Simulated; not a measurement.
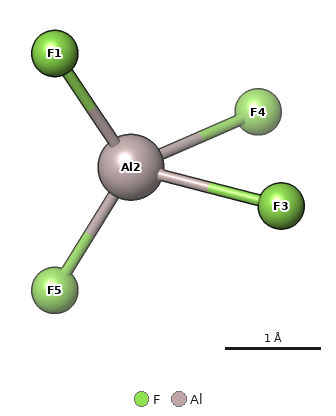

Figure 1. The structure (ball-and-stick view, seen at a tilt; atoms are numbered from 1 in the order of the input). Sticks mark near contacts.

**Single-point calculation of AlF4**

The run: single-point calculation of AlF4, multiplicity 2. Method and program: HF/def2-SVP, UHF.

The geometry was optimised with B3LYP/def2-SVP.

### Input file
```yaml
crystal:
  periodic: [false, false, false]
  atoms:
    - symbol: F
      position_ang: [-0.056404, -0.299954, 1.766185]
    - symbol: Al
      position_ang: [0.179191, 0.077239, 0.180127]
    - symbol: F
      position_ang: [-1.318150, 0.504048, -0.687952]
    - symbol: F
      position_ang: [-0.303224, -1.214621, -0.948631]
    - symbol: F
      position_ang: [1.498487, 0.933288, -0.309728]
basis:
  gaussian: {orbitals: def2-SVP}
magnetization: {spin_polarized: true, initial_magnetization: 1}
hamiltonian: {xc: hf}
```

Launched with:
```bash
dft run input.yaml --threads 1 --pin off --max-ram 3480MiB --events-out events.jsonl --progress --plain --runs-dir runs
```

### What the program printed
```
Functional definition: HF
  name "HF"
  exchange = exact_x
  correlation = 0
667 factors; integrals over basis functions are off by at most 3.6e-4 eV
mean field evaluation 1: about -17395.8756 eV, gradient 2.8e1 eV
mean field evaluation 2: about -17395.9168 eV, gradient 2.8e1 eV
mean field evaluation 4: about -17398.8252 eV, gradient 2.2e0 eV
mean field evaluation 8: about -17398.8684 eV, gradient 3.0e-1 eV
mean field evaluation 16: about -17398.8699 eV, gradient 3.8e-2 eV
mean field evaluation 32: about -17395.8968 eV, gradient 2.3e1 eV
mean field evaluation 64: about -17396.5907 eV, gradient 1.5e1 eV
mean field evaluation 96: about -17398.9204 eV, gradient 1.0e-1 eV
mean field evaluation 128: about -17398.8683 eV, gradient 3.3e-1 eV
mean field -17398.92690662 eV, -639.3987704021 hartree, gradient 3.5e-5 eV, S^2 0.764631; 4 other end points of the search recorded, 0 dependent functions left out
reference -17398.92690662 eV, -639.3987704021 hartree; 25, 24 occupied and 49, 50 virtual orbitals, 667 factors
Total energy: -17398.92690662 eV, -639.3987704021 hartree
```

### Key numbers

- outcome: converged
- total energy: −639.398770 hartree
- basis functions: 74
- ⟨S²⟩: 0.765
- SCF solution under orbital rotations: stable
- hardware: 1 thread of Arm Neoverse V2, 24 GiB of memory available, shared host
- wall time: 3.6 s
- peak memory: 0.15 GiB
